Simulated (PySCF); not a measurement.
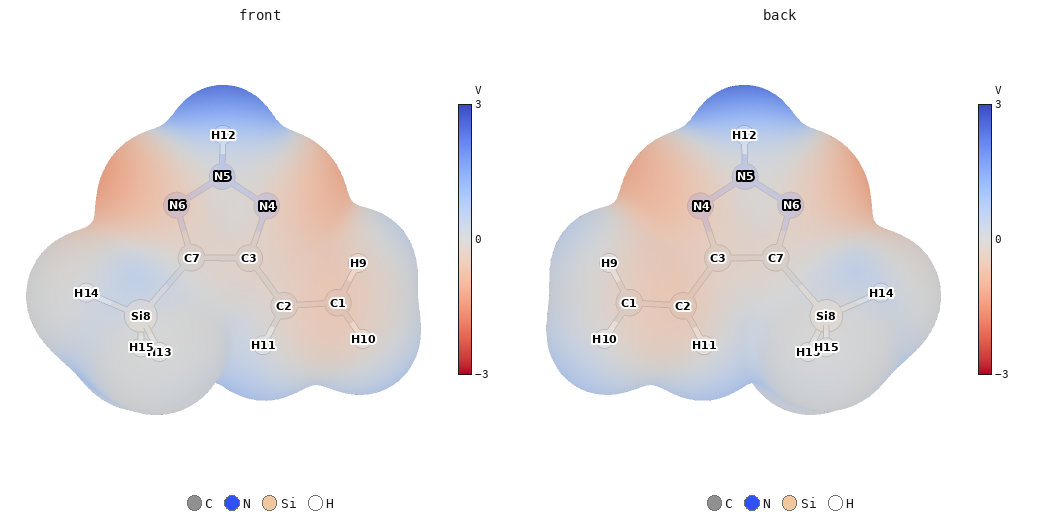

Figure. C4H7N3Si. The electrostatic potential painted on the density surface at 0.001 e/bohr³, seen from the front and from behind; the colour scale runs from red (negative) to blue (positive).

Geometry: GFN2-xTB.

All numbers below come from PBE0/def2-SVPD, SCF density, gas phase in PySCF 2.14.0.

```xyz
15

C     2.7147   -0.0329   -0.3316
C     1.4805   -0.3942   -0.0032
C     0.3203    0.4378   -0.2128
N     0.3520    1.6625   -0.7329
N    -0.9032    2.0463   -0.7432
N    -1.7646    1.1722   -0.2725
C    -1.0346    0.1228    0.0828
Si   -1.8006   -1.4222    0.8105
H     2.9057    0.9268   -0.7806
H     3.5600   -0.6780   -0.1636
H     1.2714   -1.3556    0.4480
H    -1.1843    2.9510   -1.0912
H    -1.2155   -1.6467    2.1366
H    -3.2437   -1.2305    0.8945
H    -1.4625   -2.5513   -0.0625
```

Q: Describe the electrostatic potential map.

A: The most negative region (about −1.2 V, or −28 kcal/mol for a unit charge) lies over N6, the most positive (about +2.2 V, or +51 kcal/mol for a unit charge) over H12. N6 is a likely acceptor of a hydrogen bond.

Q: How polar is the molecule by this calculation?

A: Its dipole moment is 0.36 D.

The TDDFT PBE0/def2-SVPD run behind this (15 atoms in its input) needed 63 s of wall time on one thread of Arm Neoverse V1, with a peak memory of 0.87 GiB. The host was shared with other jobs, which can slow a run.
